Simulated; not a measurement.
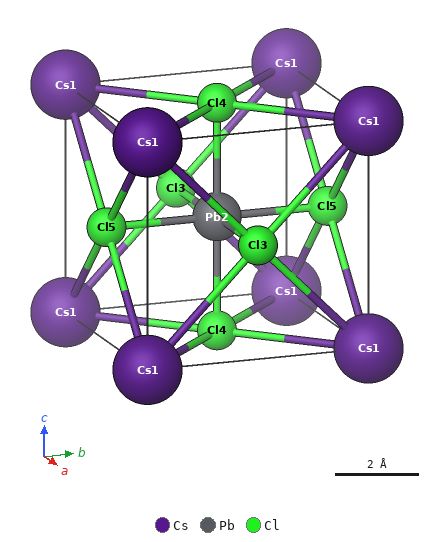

**Figure 1.** The input geometry (ball-and-stick view of the cell of the calculation, seen slightly off an axis; atoms are numbered from 1 in the order of the input). An atom can appear more than once, as a periodic image.

# Single-point calculation, with input and output: CsPbCl3 (part 1 of 2)

CsPbCl3 (Pm-3m, 5 atoms in the cell), computed with DFT, PBE, plane waves, PAW, spin-orbit coupling.

The structure was built on a prototype by a generator; it need not be a known phase. Figures and captions count atoms from 1; the log counts them from 0 in places.

**The input**
```yaml
crystal:
  lattice:
    - [5.732934971, 0.0, 0.0]
    - [0.0, 5.732934971, 0.0]
    - [0.0, 0.0, 5.732934971]
  atoms:
    - { symbol: Cs, position: [0.0, 0.0, 0.0] }
    - { symbol: Pb, position: [0.5, 0.5, 0.5] }
    - { symbol: Cl, position: [0.0, 0.5, 0.5] }
    - { symbol: Cl, position: [0.5, 0.5, 0.0] }
    - { symbol: Cl, position: [0.5, 0.0, 0.5] }
basis:
  ecutwfc: 420
  ecutrho_ratio: 4
kpoints:
  mp_grid: { grid: [4, 4, 4] }
hamiltonian:
  xc: pbe
scf:
  occupations: { method: gaussian, width: 0.05 }
  mixing: { preconditioner: kerker }
  lower_state_search: standard
output:
  forces: true
  stress: true
  write_density: true
  write_potential: true
  elf: true
  volumetric_format: npy
magnetization:
  noncollinear: true
  spin_orbit: true
```

Machine: 4 threads of Arm Neoverse V1, 24 GiB of memory available, shared host.

Launched with:
```bash
dft run input.yaml --threads 4 --pin off --max-ram 7168MiB --backend cpu --events-out ev --progress --plain --runs-dir out
```

**Log**
```
Engine: dft, aarch64-unknown-linux-gnu
Pseudopotentials: kind: paw_fr
Pseudopotential: Cs, paw_fr, valence charge 9, recommended cutoff 420 eV (normal), Cs.paw#standard-fr
Pseudopotential: Pb, paw_fr, valence charge 14, recommended cutoff 420 eV (normal), Pb.paw#standard-fr
Pseudopotential: Cl, paw_fr, valence charge 7, recommended cutoff 420 eV (normal), Cl.paw#standard-fr
Functional definition: PBE
  parameter kappa = 0.804
  parameter beta = 0.06672455060314922
  exchange = pbe_x(kappa = kappa, mu = beta*pi^2/3)
  correlation = pbe_c(beta = beta)
non-collinear run that drives no moment, with spin-orbit: no starting moment large enough to seed its density (crystal.atoms[].spin), no starting occupations that ask for one, no magnetisation constraint and no magnetic field, so the semilocal B_xc is pinned to zero
Crystal: 5 atoms, lattice volume = 188.422 Å³
Basis set: ecut = 420 eV, 3743 PW (Γ), exchange–correlation on 80×80×80 points (8 copies of the dense FFT grid, shifted against one another)
Bands: 54, of which v1, the nominal top of the filled ones, is band 44 counted from 1 (43 counted from 0)
Symmetry: 48 space group operations + 48 with time reversal
Magnetic group: BNS 221.93 (UNI 1595), of the structure as read, at distance tolerance 5.7e-5 Å
k-points: 10 of 64
Projection manifold: j_resolved (fully-relativistic pseudo-atomic orbitals)
Non-local potential: Cs, projectors of the file, l = 0: 3, l = 1: 4, l = 2: 4, l = 3: 4
Non-local potential: Pb, projectors of the file, l = 0: 2, l = 1: 4, l = 2: 4, l = 3: 4
Non-local potential: Cl, projectors of the file, l = 0: 2, l = 1: 4, l = 2: 4
PAW form: soft (Blöchl's): semilocal exchange-correlation on the pseudo side does not see the compensation charge
PAW one-centre angular grid: Cs, 194 points (default); XC on 64 Gauss nodes
PAW one-centre angular grid: Pb, 590 points (default); XC on 96 Gauss nodes
PAW one-centre angular grid: Cl, 110 points (default); XC on 64 Gauss nodes
Initial density: superposition of atomic densities (chi_scale 0.1, normalization cell, long waves kept (reshape's long-wave potential 0.01 eV rms))
Initial wavefunctions: pseudopotential atomic-orbital guess
Functional: x = pbe(κ = 0.804, μ = 0.2195149727645171), c = pbe(β = 0.06672455060314922)
spin=Noncollinear: Kerker preconditioning applied to the charge; magnetization (m_x, m_y, m_z) channels mix plain (no charge-response kernel on spin).
SCF iter   1: F=—  HF=-20867.094615 eV  |F-HF|=—  |Δ(HF+E_count)|=         —  Δρ=2.18e-2  dr2=2.17e0  dr2_m=0.00e0 (ungated)  ethr=3.10e-3  |M|=0.00e0 ∫|m|=0.00e0 μB  |m|>n=0.0e0 m-floor=0.0e0 τ_xc=0.0e0  β_m=0.30  ⟨swp⟩=11.5  Hψ=1630  notcnv=0  defer=4
SCF iter   2: F=—  HF=-20866.808197 eV  |F-HF|=—  |Δ(HF+E_count)|=   2.86e-1  Δρ=1.67e-2  dr2=1.58e0  dr2_m=0.00e0 (ungated)  ethr=3.10e-3  |M|=0.00e0 ∫|m|=0.00e0 μB  |m|>n=0.0e0 m-floor=0.0e0 τ_xc=0.0e0  β_m=0.61  ⟨swp⟩=1.4  Hψ=325  notcnv=0  defer=28
SCF iter   3: F=—  HF=-20866.145400 eV  |F-HF|=—  |Δ(HF+E_count)|=   6.63e-1  Δρ=5.62e-3  dr2=2.88e-1  dr2_m=0.00e0 (ungated)  ethr=3.10e-3  |M|=0.00e0 ∫|m|=0.00e0 μB  |m|>n=0.0e0 m-floor=0.0e0 τ_xc=0.0e0  β_m=0.82  ⟨swp⟩=3.4  Hψ=657  notcnv=0  defer=34
SCF iter   4: F=—  HF=-20866.025825 eV  |F-HF|=—  |Δ(HF+E_count)|=   1.20e-1  Δρ=2.32e-3  dr2=5.30e-2  dr2_m=0.00e0 (ungated)  ethr=6.54e-4  |M|=0.00e0 ∫|m|=0.00e0 μB  |m|>n=0.0e0 m-floor=0.0e0 τ_xc=0.0e0  β_m=0.91  ⟨swp⟩=3.6  Hψ=505  notcnv=0  defer=44
SCF iter   5: F=—  HF=-20866.007528 eV  |F-HF|=—  |Δ(HF+E_count)|=   1.83e-2  Δρ=1.14e-3  dr2=4.79e-3  dr2_m=0.00e0 (ungated)  ethr=1.20e-4  |M|=0.00e0 ∫|m|=0.00e0 μB  |m|>n=0.0e0 m-floor=0.0e0 τ_xc=0.0e0  β_m=0.96  ⟨swp⟩=3.4  Hψ=478  notcnv=0  defer=48
SCF iter   6: F=—  HF=-20866.009547 eV  |F-HF|=—  |Δ(HF+E_count)|=   2.02e-3  Δρ=3.32e-4  dr2=3.76e-4  dr2_m=0.00e0 (ungated)  ethr=1.09e-5  |M|=0.00e0 ∫|m|=0.00e0 μB  |m|>n=0.0e0 m-floor=0.0e0 τ_xc=0.0e0  β_m=0.98  ⟨swp⟩=2.0  Hψ=489  notcnv=0  defer=48
SCF iter   7: F=—  HF=-20866.010121 eV  |F-HF|=—  |Δ(HF+E_count)|=   5.74e-4  Δρ=1.10e-4  dr2=5.35e-5  dr2_m=0.00e0 (ungated)  ethr=8.55e-7  |M|=0.00e0 ∫|m|=0.00e0 μB  |m|>n=0.0e0 m-floor=0.0e0 τ_xc=0.0e0  β_m=0.99  ⟨swp⟩=2.0  Hψ=384  notcnv=0  defer=48
SCF iter   8: F=—  HF=-20866.010161 eV  |F-HF|=—  |Δ(HF+E_count)|=   3.93e-5  Δρ=3.81e-5  dr2=6.24e-6  dr2_m=0.00e0 (ungated)  ethr=1.22e-7  |M|=0.00e0 ∫|m|=0.00e0 μB  |m|>n=0.0e0 m-floor=0.0e0 τ_xc=0.0e0  β_m=0.99  ⟨swp⟩=2.1  Hψ=396  notcnv=0  defer=48
SCF iter   9: F=—  HF=-20866.010177 eV  |F-HF|=—  |Δ(HF+E_count)|=   1.61e-5  Δρ=8.96e-6  dr2=2.17e-7  dr2_m=0.00e0 (ungated)  ethr=1.42e-8  |M|=0.00e0 ∫|m|=0.00e0 μB  |m|>n=0.0e0 m-floor=0.0e0 τ_xc=0.0e0  β_m=1.00  ⟨swp⟩=2.1  Hψ=415  notcnv=0  defer=48
SCF iter  10: F=-20866.010177 eV  HF=-20866.010177 eV  |F-HF|=4.76e-8  |Δ(HF+E_count)|=   6.07e-7  Δρ=2.35e-6  dr2=1.15e-8  dr2_m=0.00e0 (ungated)  ethr=2.27e-10  |M|=0.00e0 ∫|m|=0.00e0 μB  |m|>n=0.0e0 m-floor=0.0e0 τ_xc=0.0e0  ⟨swp⟩=20.5  Hψ=2394  notcnv=0
SCF 1 converged in 10 iterations: F = -20866.010177 eV  dr2 = 1.15e-8
  greatest PAW one-centre occupation: 0.981 electrons in one spin orbital (limit 2), on the Pb atom at site 1 (counted from 0), in its partial waves of l = 2
```

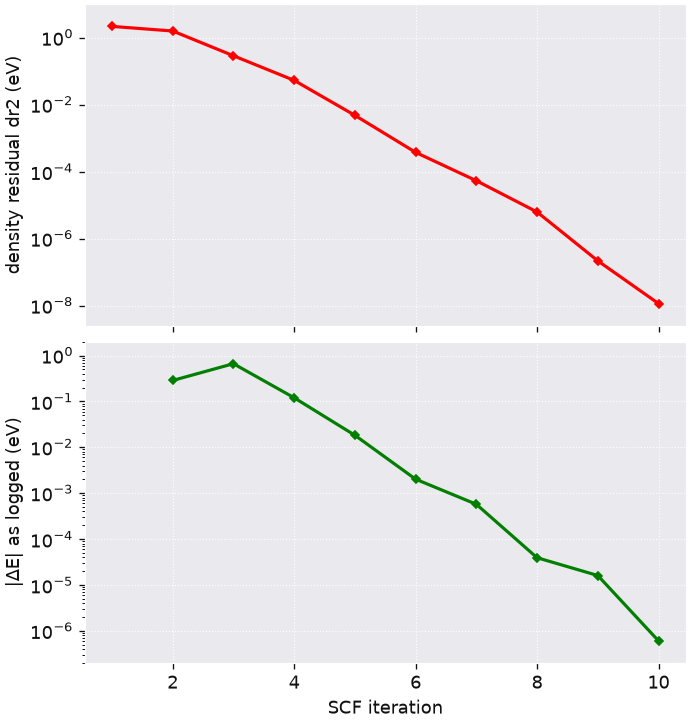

**Figure 2.** Convergence of the self-consistent field: density residual dr2 and size of the energy change against the SCF iteration. The residual falls at every step.

```
SCF converged after 10 iterations
Magnetization: |M| = 0.0000 μB,  M = (+0.0000, +0.0000, +0.0000) μB
Absolute magnetization: 0.0000 μB (∫|m|)
  site 0: m = (+0.0000, +0.0000, +0.0000) μB, |m| = 0.0000 μB  (R = 1.67 Å)
  site 1: m = (+0.0000, +0.0000, +0.0000) μB, |m| = 0.0000 μB  (R = 1.18 Å)
  site 2: m = (+0.0000, +0.0000, +0.0000) μB, |m| = 0.0000 μB  (R = 1.18 Å)
  site 3: m = (+0.0000, +0.0000, +0.0000) μB, |m| = 0.0000 μB  (R = 1.18 Å)
  site 4: m = (+0.0000, +0.0000, +0.0000) μB, |m| = 0.0000 μB  (R = 1.18 Å)
Free energy (F): -20866.010177 eV
Harris-Foulkes:  -20866.010177 eV  (|F-HF|=4.76e-8)
Internal energy: -20866.010177 eV  (E = F + TS)
E sigma→0 (E₀):  -20866.010177 eV
Fermi energy:    3.638770 eV
--- Per-component energies (eV) ---
  E_band       = -258.306874
  E_kinetic    = 911.322955
  E_local      = -2747.955544  (includes V_loc(G=0)·N_el)
  E_nonlocal   = 466.022272
  E_hartree    = 1039.221150
  E_xc         = -717.256114
  E_vxc        = -625.542598  (∫ρ·V_xc dr)
  E_paw        = -17490.281941  (= ΣΔE_a)
  E_vpaw       = -340.597427  (= ΣTr[D̂ρ^β])
  E_aug_tail   = 0.000321  (compensation charges beyond the density's cutoff)
  E_ewald      = -2327.083276
  E_smearing   = -0.000000  (= −TS)
  E_closure    = 0.000000  (closes the sum)
  Σ components = -20866.010177   (vs F -20866.010177, Δ=0.00e0)
--- Forces (eV/Å), atoms counted from 1 ---
  atom   1  Cs    -0.00000000     0.00000000     0.00000000
  atom   2  Pb     0.00000000    -0.00000000     0.00000000
  atom   3  Cl     0.00000000    -0.00000000    -0.00000000
  atom   4  Cl     0.00000000     0.00000000     0.00000000
  atom   5  Cl    -0.00000000    -0.00000000     0.00000000
  max |Σ_I F_I| component: 5.22e-29 eV/Å
--- Stress (GPa, compression-positive) ---
        0.015930       0.000000       0.000000
       -0.000000       0.015930       0.000000
        0.000000       0.000000       0.015930
  P = ⅓ Tr σ = 0.0159 GPa (0.159 kbar)
--- Band table (eV; the first three rows and the last of 10) ---
  k-point 0: bands = ["-17.8817", "-17.8817", "-14.6815", "-14.6815", "-14.6815", "-14.6815", "-12.2672", "-12.2672", "-12.2672", "-12.2672", "-12.0688", "-12.0688", "-11.4292", "-11.4292", "-10.6793", "-10.6793", "-10.6793", "-10.6793", "-5.8228", "-5.8228", "-4.2015", "-4.2015", "-4.2015", "-4.2015", "-3.2372", "-3.2372", "-1.1727", "-1.1727", "-0.8156", "-0.8156", "-0.8156", "-0.8156", "0.9672", "0.9672", "0.9672", "0.9672", "0.9692", "0.9692", "1.0247", "1.0247", "1.1131", "1.1131", "1.1131", "1.1131", "6.7908", "6.7908", "7.8210", "7.8210", "7.8597", "7.8597", "7.8597", "7.8597", "8.7291", "8.7291"]
  k-point 1: bands = ["-17.8810", "-17.8810", "-14.6815", "-14.6815", "-14.6743", "-14.6743", "-12.2672", "-12.2672", "-12.2252", "-12.2252", "-12.0693", "-12.0693", "-11.3632", "-11.3632", "-10.8226", "-10.8226", "-10.6786", "-10.6786", "-5.8192", "-5.8192", "-4.1968", "-4.1968", "-4.1922", "-4.1922", "-3.7138", "-3.7138", "-1.0361", "-1.0361", "-0.7835", "-0.7835", "0.0013", "0.0013", "0.9060", "0.9060", "0.9266", "0.9266", "0.9644", "0.9644", "0.9801", "0.9801", "1.0633", "1.0633", "1.1419", "1.1419", "6.9654", "6.9654", "7.4036", "7.4036", "8.2233", "8.2233", "8.2324", "8.2324", "8.7165", "8.7165"]
  k-point 2: bands = ["-17.8803", "-17.8803", "-14.6816", "-14.6816", "-14.6671", "-14.6671", "-12.2671", "-12.2671", "-12.1819", "-12.1819", "-12.0698", "-12.0698", "-11.1829", "-11.1829", "-11.0818", "-11.0818", "-10.6779", "-10.6779", "-5.8157", "-5.8157", "-4.1934", "-4.1934", "-4.1829", "-4.1829", "-4.0262", "-4.0262", "-0.9844", "-0.9844", "-0.7500", "-0.7500", "0.4698", "0.4698", "0.8446", "0.8446", "0.8880", "0.8880", "0.9366", "0.9366", "0.9560", "0.9560", "1.0117", "1.0117", "1.7012", "1.7012", "5.8767", "5.8767", "7.9521", "7.9521", "8.4030", "8.4030", "8.6732", "8.6732", "8.8414", "8.8414"]
  k-point 9: bands = ["-17.8780", "-17.8780", "-14.6598", "-14.6598", "-14.6598", "-14.6598", "-12.1061", "-12.1061", "-12.1061", "-12.1061", "-12.0717", "-12.0717", "-11.0905", "-11.0905", "-11.0736", "-11.0736", "-11.0736", "-11.0736", "-5.8505", "-5.8505", "-5.2645", "-5.2645", "-4.2498", "-4.2498", "-4.2498", "-4.2498", "0.4538", "0.4538", "0.4538", "0.4538", "0.4585", "0.4585", "0.8141", "0.8141", "0.8141", "0.8141", "1.3169", "1.3169", "1.3835", "1.3835", "1.3835", "1.3835", "3.1555", "3.1555", "4.1220", "4.1220", "5.7832", "5.7832", "5.7832", "5.7832", "8.5466", "8.5466", "8.8572", "8.8572"]
```

Timing: the run behind this (5 atoms in its input) took 9.7 s on 4 threads of Arm Neoverse V1. The machine was shared, so the time is rough. The program was a development build.
